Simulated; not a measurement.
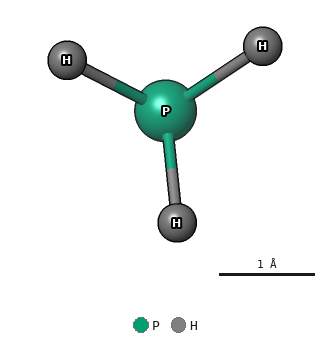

The structure (ball-and-stick view, seen on its broad side).

## PH₃: single-point calculation

System: PH₃.
Method: MP2/def2-TZVP, RHF.

The geometry was optimised with r2SCAN/def2-SVP.

**Input file**
```yaml
crystal:
  periodic: [false, false, false]
  atoms:
    - symbol: P
      position_ang: [-0.559832, 0.058884, -0.969728]
    - symbol: H
      position_ang: [-1.980467, -0.071125, -1.057028]
    - symbol: H
      position_ang: [-0.346937, -0.828815, -2.069449]
    - symbol: H
      position_ang: [-0.549264, 1.211256, -1.815095]
basis:
  gaussian:
    orbitals: def2-TZVP
correlation:
  method: mp2
  frozen_orbitals: {H: 0, P: 5}
```

Machine: 1 thread of Arm Neoverse V2, 24 GiB of memory available, shared host.

Launched with:
```bash
dft run input.yaml --threads 1 --pin off --max-ram 3480MiB --events-out events.jsonl --progress --plain --runs-dir runs
```

**Output**
```
Functional definition: HF
  name "HF"
  exchange = exact_x
  correlation = 0
364 factors; integrals over basis functions are off by at most 9.6e-4 eV
mean field evaluation 1: about -9318.8213 eV, gradient 9.5e0 eV
mean field evaluation 2: about -9318.8304 eV, gradient 9.5e0 eV
mean field evaluation 4: about -9319.4143 eV, gradient 1.0e0 eV
mean field evaluation 8: about -9319.4204 eV, gradient 2.9e-3 eV
mean field -9319.42037447 eV, -342.4823818319 hartree, gradient 2.5e-6 eV, S^2 0.000000; 0 other end points of the search recorded, 0 dependent functions left out
5 core orbitals not correlated: weight in the atoms' cores, before any rotation towards them, 1.000 or more for the frozen orbitals, at most 0.000 for the correlated occupied ones
reference -9319.42037447 eV, -342.4823818319 hartree; 4, 4 occupied and 46, 46 virtual orbitals, 364 factors
second order -4.33607024 eV of doubles, -0.00000000 eV of singles
Total energy: -9323.75644471 eV, -342.6417294739 hartree
```

**Key numbers**

- outcome: converged
- total energy: −342.641729 hartree
- SCF energy: −342.482382 hartree
- MP2 energy: −342.641729 hartree
- correlation energy: −0.159348 hartree
- basis functions: 55
- SCF solution under orbital rotations: stable
- peak memory: 0.083 GiB

Cost: the run behind this (4 atoms in its input) needed 0.18 s on one thread of Arm Neoverse V2. The machine was shared, and the program was a development build.
